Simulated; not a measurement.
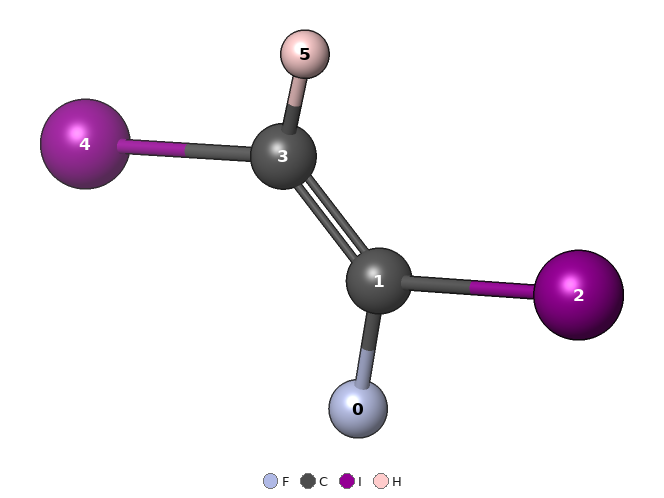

The picture shows the input geometry. Atoms are numbered from 0, in the order of the input.

The calculation was set up as follows.

```yaml
crystal:
  periodic: [false, false, false]
  atoms:
    - {symbol: F, position_ang: [-1.113566, -1.322942, 0.110313]}
    - {symbol: C, position_ang: [-0.036180, -0.576173, 0.265387]}
    - {symbol: I, position_ang: [1.412179, -1.461628, 1.459243]}
    - {symbol: C, position_ang: [0.110815, 0.616969, -0.282555]}
    - {symbol: I, position_ang: [-1.339726, 1.485053, -1.468304]}
    - {symbol: H, position_ang: [1.008477, 1.194721, -0.130186]}
basis:
  gaussian: {orbitals: def2-SVP}
hamiltonian: {xc: {name: BLYP}, dispersion: d3bj}
md: {timestep: 1 fs, n_steps: 30, ensemble: nvt_langevin, temperature: 1500, initial_velocities: maxwell_boltzmann, friction: 0.01, seed: 736}
```

Command:

```sh
dft run in.yaml --threads 2 --pin off --events-out ev --progress --plain --max-ram 32768MiB --backend cpu
```

Result (its end):

```
mean field -20999.49565646 eV, -771.7172314056 hartree, gradient 1.5e-5 eV, S^2 0.000000; 1 other end points of the search recorded, 0 dependent functions left out
the calculation of the forces begins
reference -20999.49596905 eV, -771.7172428931 hartree; 36, 36 occupied and 63, 63 virtual orbitals, 1154 factors
md step    30: t =    30.00 fs  T =  1255.6 K  F+E_penalty+E_count = -20999.91228288 eV  E_kin = 0.973774 eV  (30 SCF iters, 3 dispersion substeps)
Total energy: -20999.91259547 eV, -771.7325536317 hartree
Atom 0 at    -1.126416    -1.612914     0.218029 Å, force     0.546866     1.120452    -0.468341 eV/Å
Atom 1 at    -0.108259    -0.712765     0.326948 Å, force    -0.860295     1.471661    -1.076408 eV/Å
Atom 2 at     1.510549    -1.536839     1.325638 Å, force     0.831987    -0.389363     0.668626 eV/Å
Atom 3 at     0.007281     0.565504    -0.203082 Å, force    -0.220328    -0.228307     0.958615 eV/Å
Atom 4 at    -1.430596     1.640186    -1.522777 Å, force     0.613032    -0.787519     0.776003 eV/Å
Atom 5 at     0.804796     1.287487     0.210827 Å, force    -0.911262    -1.186923    -0.858494 eV/Å
Dipole moment:     0.223832     0.070678     0.110099 e Å
```

Self-consistency was reached.

Cost: the calculation behind this (6 atoms in its input) took 69 s of wall time on 2 threads (processor not recorded). The program was a development build.
